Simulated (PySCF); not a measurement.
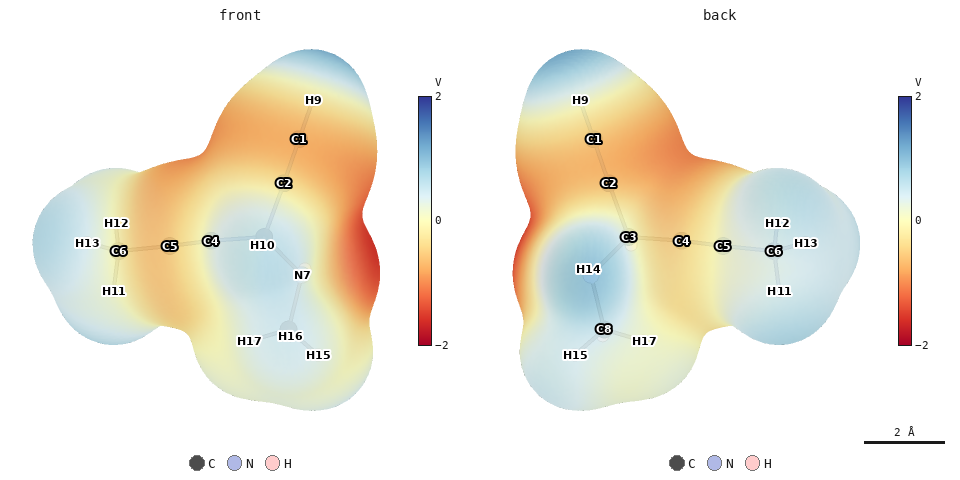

C7H9N. The electrostatic potential painted on the density surface at 0.001 e/bohr³, seen from the front and from behind; red is negative and blue positive.

Geometry: GFN2-xTB.

Level of theory: PBE0/pcSseg-1, SCF density, gas phase, non-relativistic in PySCF 2.14.0.

```xyz
17

C    -1.0910    2.7435    1.6235
C    -1.0473    1.7914    0.9006
C    -0.9418    0.6151    0.0449
C     0.4764    0.3730   -0.2390
C     1.6311    0.0891   -0.3939
C     3.0292   -0.2080   -0.6191
N    -1.6101   -0.5173    0.6827
C    -1.6862   -1.6917   -0.1591
H    -1.1489    3.5871    2.2444
H    -1.4702    0.8162   -0.8998
H     3.1725   -1.2843   -0.7157
H     3.6259    0.1546    0.2178
H     3.3707    0.2771   -1.5333
H    -1.1399   -0.7369    1.5563
H    -2.1748   -2.4881    0.3999
H    -2.2961   -1.4561   -1.0333
H    -0.7065   -2.0528   -0.5070
```

### Describe the electrostatic potential map.

The most negative region (about −1.5 V) lies over N7, the most positive (about +1.1 V) over H9. N7 is a likely acceptor of a hydrogen bond.

Run time: the PBE0/pcSseg-1 NMR shielding run behind this (17 atoms in its input) took 31 s on one thread of Arm Neoverse V2, with a peak memory of 0.82 GiB. The host was shared with other jobs, which can slow a run.
